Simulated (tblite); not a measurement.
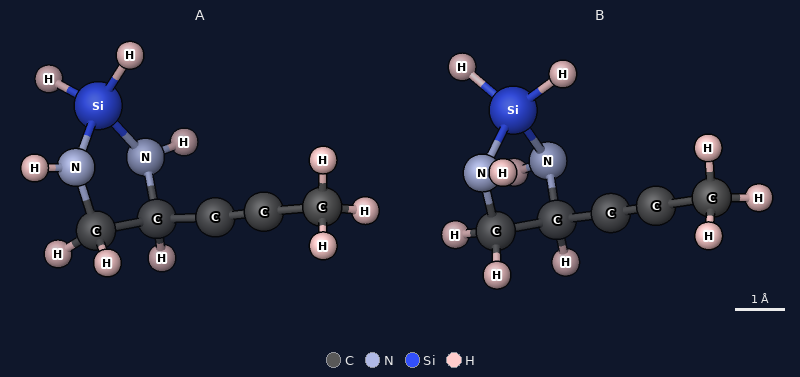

Two geometries of C₅H₁₀N₂Si, drawn at one scale. One is the start of a relaxation, the other its converged end. A ball-and-stick model, seen at a tilt.

All numbers below come from tblite, GFN2-xTB geometry optimisation, gas phase. 

Question: Which one is relaxed?

Answer: Structure A is the relaxed one. The largest move after the best rigid fit is that of an H atom, 1.63 Å. By element the largest moves are H 1.63 Å, C 0.35 Å, Si 0.33 Å, N 0.28 Å. Among the contacts that change: N–Si 1.799 → 1.722 Å, H–N 1.042 → 1.007 Å, C–H 1.124 → 1.090 Å, C–C 1.482 → 1.447 Å. Among the angles between lasting bonds that change: C–N–Si 98.9° → 111.6°, Si–N–H 113.1° → 124.6°, Si–N–H 111.8° → 123.1°. Among other motions, torsion angles change about C–C by about 25°. After 108 geometry steps the energy has fallen by 0.703 eV.

Run time: the GFN2-xTB geometry optimisation behind this (18 atoms in its input) needed 1.4 s of wall time on one thread of Arm Neoverse N1, with a peak memory of 0.18 GiB. The host was shared with other jobs, which can slow a run.
